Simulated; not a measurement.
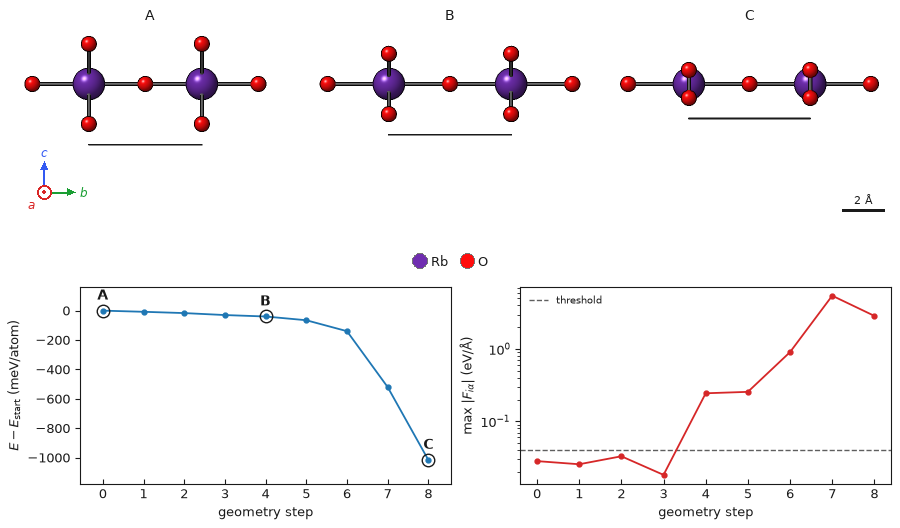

Frames of a relaxation of a free-standing layer of RbO₃ (a generated structure, set up in Pmmm) (coarse preliminary run), marked on the history of the run. Style: ball-and-stick. Shown: the 2 × 1 repeat of the cell, outlined in the plane, without the vacuum, along the a axis.

All numbers below come from an electronic-structure code, DFT PBE, scalar-relativistic, plane waves, PAW. (plane-wave cutoff 420 eV; k-point mesh 4 × 4 × 1; occupations gaussian; smearing width 0.1 eV; collinear spin; cell and atoms relaxed; force threshold 0.04 eV/Å; at most 70 steps)

**What happens along the run?**

The run was cut off at its time limit before the relaxation converged, so the last structure is only a point on the way. The largest moves, 1.27 Å, are those of O atoms. Rb stays in place. In the plane the drawn cell goes a 8.432 → 9.662 Å (+14.6 %), b 5.496 → 5.902 Å (+7.4 %). Near-neighbour distances that change, for instance: O–O 3.891 → 1.359 Å, O–Rb 2.869 → 2.509 Å, O–Rb 2.748 → 2.951 Å. Bond angles that change, for instance: Rb–O–Rb 94.6° → 148.6°, O–Rb–O 94.6° → 148.6°. The energy falls by 1016 meV per atom in 8 geometry steps. The largest force component goes from 0.028 to 2.9 eV/Å. The program noted that it reset the height of the cell. From step 0 to 4: O atoms move most (0.48 Å), energy −39.8 meV per atom. From step 4 to 8: O atoms move most (0.79 Å), energy −976 meV per atom.

```csv
step,"E − E(0), meV/atom","largest force component, eV/Å"
0,0.00,0.0283
1,-7.83,0.0256
2,-16.61,0.0330
3,-29.98,0.0183
4,-39.83,0.2448
5,-65.25,0.2561
6,-139.65,0.9073
7,-519.80,5.4568
8,-1015.51,2.8714
```

Timing: the PBE cell relaxation behind this (4 atoms in its input) was stopped at its time limit after 5.9 min of wall time on one thread of Arm Neoverse V2, with a peak memory of 1 GiB. Command: `dft run input.yaml --threads 1 --pin off --max-ram 2048MiB --backend cpu --events-out ev --progress --plain --runs-dir out`. The host was shared, so the time is rough. The program was a development build.
